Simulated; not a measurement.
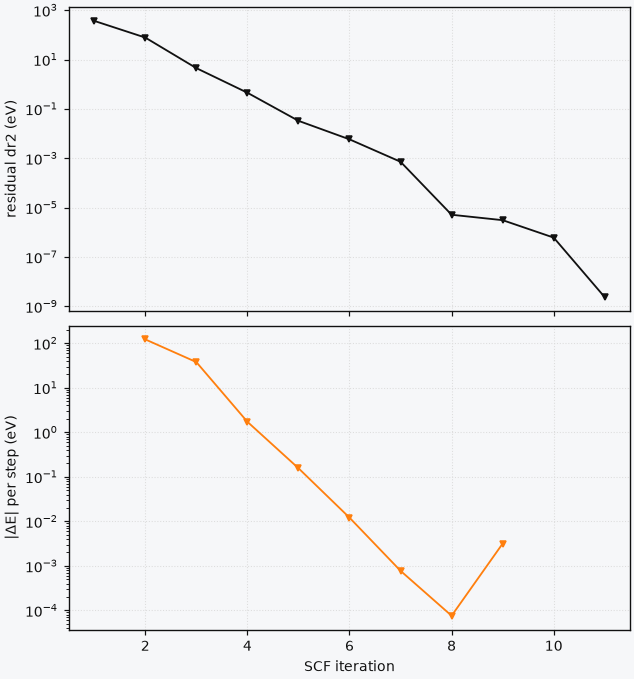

The plot shows the SCF iterations of a calculation: density residual dr2, step-to-step change of the Harris–Foulkes energy. Energy differences below 3 × 10⁻⁶ eV aren't drawn. The starting density is a sum of atomic densities corrected by a trained network.

Tl2Zn2Ag (5 atoms in the cell), run with an electronic-structure code.

```
crystal:
  lattice:
    - [-1.811979571, 1.811979571, 8.9421923507]
    - [1.811979571, -1.811979571, 8.9421923507]
    - [1.811979571, 1.811979571, -8.9421923507]
  atoms:
    - { symbol: Zn, position: [0.25, 0.75, 0.5] }
    - { symbol: Zn, position: [0.75, 0.25, 0.5] }
    - { symbol: Tl, position: [0.6016679979, 0.6016679979, 0.0] }
    - { symbol: Tl, position: [0.3983320021, 0.3983320021, 0.0] }
    - { symbol: Ag, position: [0.0, 0.0, 0.0] }
basis:
  ecutwfc: "120 eV"
kpoints:
  mp_grid: { grid: [14, 14, 14] }
hamiltonian:
  xc: pbe
scf:
  occupations: { method: gaussian, width: 0.1 }
  max_iter: 60
output:
  forces: true
  eigenvalues: true
  stress: true
```

Launched with:
```bash
dft run input.yaml --threads 1 --pin off --max-ram 2560MiB --backend cpu --events-out ev --progress --plain --runs-dir out
```

Was self-consistency reached?

Answer. It converged, after 11 iterations. The residual falls at every step. From the first spectrum the program read the system as a metal and chose the LDOS preconditioner.

Is anything amiss with this input?

Answer. The input holds a fault (a cutoff far too low). The SCF closed all the same, which doesn't make the results meaningful for the real system.

Run time: the run behind this (5 atoms in its input) needed 19 s of wall time on one thread of Arm Neoverse V1, with a peak memory of 0.45 GiB. The host was shared with other jobs. The program was a development build.
